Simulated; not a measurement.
```yaml
crystal:
  periodic: [false, false, false]
  atoms:
    - {symbol: Al, position_ang: [-0.642236, -1.110564, -0.836343]}
    - {symbol: C, position_ang: [0.929936, -0.010910, 1.542506]}
    - {symbol: O, position_ang: [-0.561670, -2.642109, -0.388415]}
    - {symbol: H, position_ang: [0.677203, -1.057599, 1.340362]}
    - {symbol: C, position_ang: [-0.838975, 0.684978, -1.530305]}
    - {symbol: H, position_ang: [0.027129, 0.591936, 1.654412]}
    - {symbol: H, position_ang: [1.553911, 0.398175, 0.746155]}
    - {symbol: H, position_ang: [1.490071, 0.024827, 2.476864]}
    - {symbol: H, position_ang: [0.138270, 1.136540, -1.714376]}
    - {symbol: H, position_ang: [-1.394931, 0.669342, -2.470556]}
    - {symbol: H, position_ang: [-1.378907, 1.315484, -0.820503]}
basis:
  gaussian: {orbitals: def2-TZVPP}
hamiltonian: {xc: {name: CAM-B3LYP}, dispersion: d4}
```

Describe the molecule in this file.

The species is C2H7AlO. Judged by distances it falls into 2 fragments: CH3AlO, CH4. The point group is Cs. Coordination: 1 Al linear; 2 C tetrahedral.

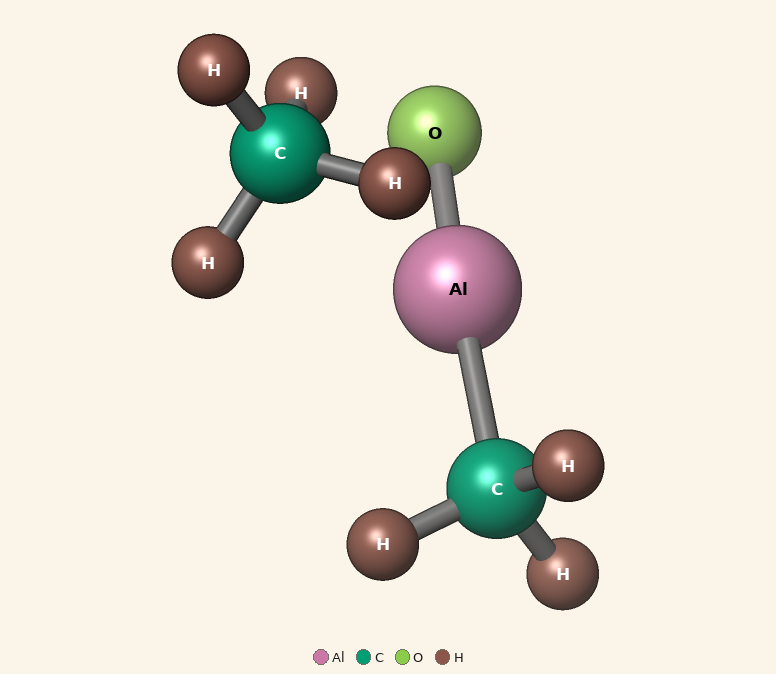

Source: calculation with the program.

The CAM-B3LYP-D4/def2-TZVPP run behind this (11 atoms in its input) took 2.3 s (wall time) on 4 threads (processor not recorded). The program was a development build.
